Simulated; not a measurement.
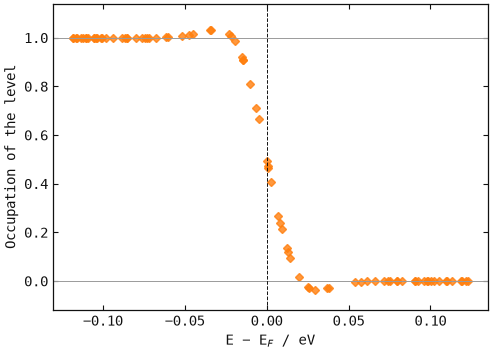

Occupations of the one-electron levels of the k mesh against their energy, from a run on LaHg₂, space group P6/mmm, 3 atoms in the cell, with the program.

Name the smearing function and its width.

Methfessel-Paxton smearing with a width of 0.025 eV. The occupations overshoot on both sides, up to 1.033 below the Fermi level and down to −0.035 above it; for the first-order scheme these extremes (±0.035) lie 1.22 widths, here 0.03 eV, from the Fermi level.

Time and hardware: the run behind this (3 atoms in its input) needed 9.4 s of wall time on 4 threads of Arm Neoverse V1, with a peak memory of 0.62 GiB. The host was shared, so the time is rough. The program was a development build.
